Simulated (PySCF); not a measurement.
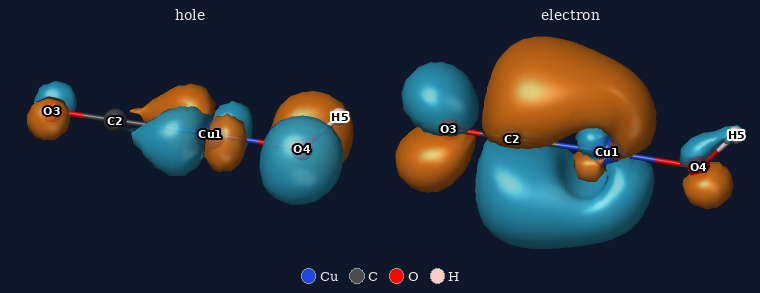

*Cu(CO)(OH) (CHCuO2). Leading natural transition orbital pair of S₁ (TDA singlet states); the surfaces enclose about 85 % of each orbital's density.*

PySCF calculation, CAM-B3LYP/def2-TZVP, gas phase; geometry: GFN2-xTB. This is a single-reference result, which may miss multireference character in this system. No frequency check shows the geometry to be a minimum. GFN2-xTB bond lengths at metals and heavier atoms can be off by up to 0.1 Å and shapes distorted, which carries into these values. Without diffuse functions Rydberg states are missing, so the states' numbers hold for this basis only.

> Where does the state lie, and where do hole and electron sit?

4.14 eV (299 nm), f = 0.000 (very weak), mixed metal–ligand; the leading pair carries 94 %; hole on Cu1 (46 %) and O4 (42 %), electron on C2 (45 %), Cu1 (29 %) and O3 (23 %); their centroids lie 2.0 Å apart. In canonical orbitals it is mainly HOMO → LUMO (86 %). The HOMO–LUMO gap is 7.82 eV.

Cost: the PySCF run behind this (5 atoms in its input) needed 5.3 min on one thread of Arm Neoverse V1. The host was shared with other jobs.
